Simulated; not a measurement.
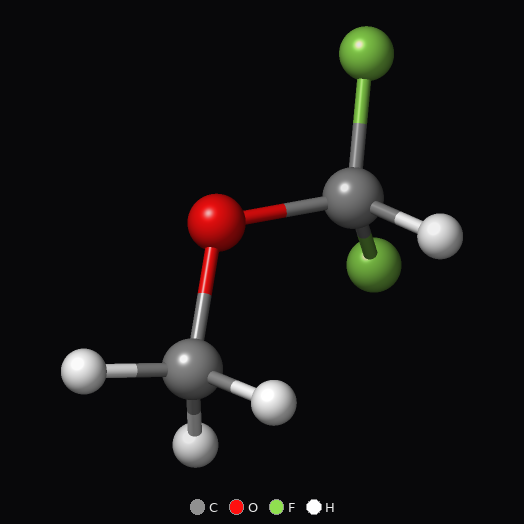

The picture shows the input geometry.

Input:

```yaml
crystal:
  periodic: [false, false, false]
  atoms:
    - {symbol: C, position_ang: [-0.559958, -0.363917, -0.987858]}
    - {symbol: O, position_ang: [0.678696, 0.036239, -0.429016]}
    - {symbol: C, position_ang: [0.604600, 0.382107, 0.873319]}
    - {symbol: F, position_ang: [0.382177, -0.706277, 1.658719]}
    - {symbol: F, position_ang: [1.789292, 0.891610, 1.222877]}
    - {symbol: H, position_ang: [-1.321640, 0.411911, -0.848390]}
    - {symbol: H, position_ang: [-0.385867, -0.506892, -2.051931]}
    - {symbol: H, position_ang: [-0.908662, -1.299990, -0.545191]}
    - {symbol: H, position_ang: [-0.190238, 1.108907, 1.090472]}
basis:
  gaussian: {orbitals: def2-SVP}
hamiltonian: {xc: {name: revPBE}, dispersion: d3bjatm}
md: {timestep: 0.5 fs, n_steps: 50, ensemble: nve, temperature: 500, initial_velocities: maxwell_boltzmann, seed: 908}
```

It was started with:

```sh
dft run in.yaml --threads 2 --pin off --events-out ev --progress --plain --max-ram 22528MiB --backend cpu
```

Result (its end):

```
mean field -9609.06661834 eV, -353.1266849648 hartree, gradient 1.6e-5 eV, S^2 0.000000; 1 other end points of the search recorded, 0 dependent functions left out
the calculation of the forces begins
reference -9609.06664673 eV, -353.1266860079 hartree; 21, 21 occupied and 69, 69 virtual orbitals, 987 factors
md step    50: t =    25.00 fs  T =   261.8 K  F+E_penalty+E_count = -9609.39897723 eV  E_kin = 0.236859 eV  conserved = -9609.16211860 eV  (28 SCF iters)
Total energy: -9609.39900562 eV, -353.1388999718 hartree
Atom 0 at    -0.578237    -0.327774    -0.994475 Å, force     0.093515    -1.367080     1.370647 eV/Å
Atom 1 at     0.719320    -0.044497    -0.461402 Å, force     0.292457     0.589402     0.285967 eV/Å
Atom 2 at     0.618025     0.361497     0.866663 Å, force     0.348480     0.237652    -0.342722 eV/Å
Atom 3 at     0.343188    -0.733708     1.668280 Å, force     0.576243     0.359595     0.006724 eV/Å
Atom 4 at     1.811853     0.970484     1.240866 Å, force    -1.132367    -1.036155    -0.346882 eV/Å
Atom 5 at    -1.250292     0.366034    -0.528474 Å, force    -1.222538     0.857270     0.316227 eV/Å
Atom 6 at    -0.711707    -0.259848    -2.065697 Å, force     0.733237     0.205309    -0.909550 eV/Å
Atom 7 at    -0.895430    -1.349199    -0.658616 Å, force     0.012772     0.188433    -0.229319 eV/Å
Atom 8 at    -0.226319     1.083743     1.050682 Å, force     0.298201    -0.034425    -0.151092 eV/Å
Dipole moment:    -0.509757     0.082211    -0.233215 e Å
```

The calculation finished and met its thresholds.

The run behind this (9 atoms in its input) needed 63 s (wall time) on 2 threads of AMD EPYC 7R13. The host was shared with other jobs. The program was a development build.
